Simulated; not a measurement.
# Neighbours in YAs, shell by shell

YAs, hexagonal, space group P6₃/mmc (No. 194), with a = 4.872 Å and c = 5.689 Å. This is the relaxed structure, by PBEsol.

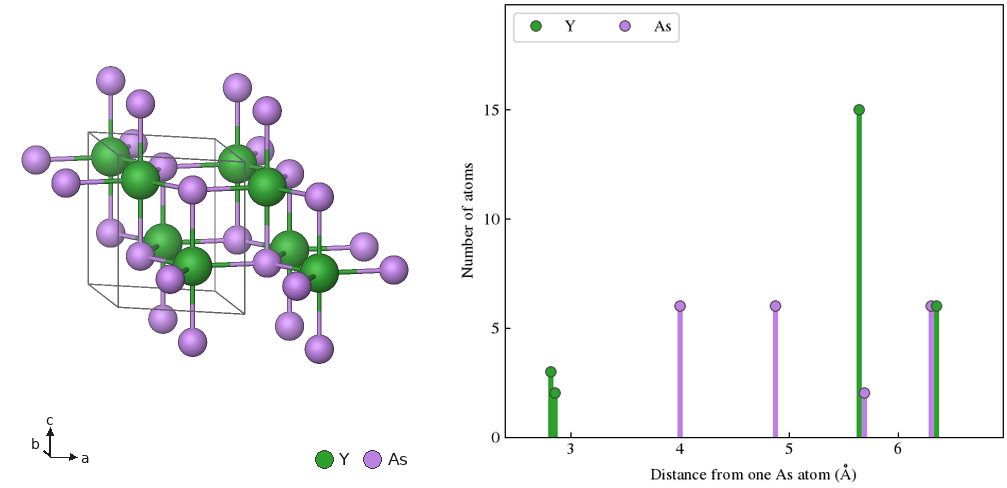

Counting outward from one As, the atoms come in shells: 3 Y at 2.81 Å, 2 Y at 2.84 Å, 6 As at 4.00 Å and 6 As at 4.87 Å. A pair distribution function has its peaks at these distances, each broadened by the atoms' motion. The nearest other As atoms lie 4.00 Å away, 1.42 times as far as the first shell.

| distance (Å) | element | atoms |
| --- | --- | --- |
| 2.813 | Y | 3 |
| 2.845 | Y | 2 |
| 4.001 | As | 6 |
| 4.872 | As | 6 |
| 5.639 | Y | 15 |
| 5.689 | As | 2 |
| 6.304 | As | 6 |
| 6.347 | Y | 6 |

This arrangement was built for the calculation; it isn't taken from a measured crystal.

Measured cost: 31 s on 4 threads of Arm Neoverse V1, shared host (cell relaxation, PBEsol, YAs, 4 atoms, k-mesh 6×6×4, cutoff 420 eV).
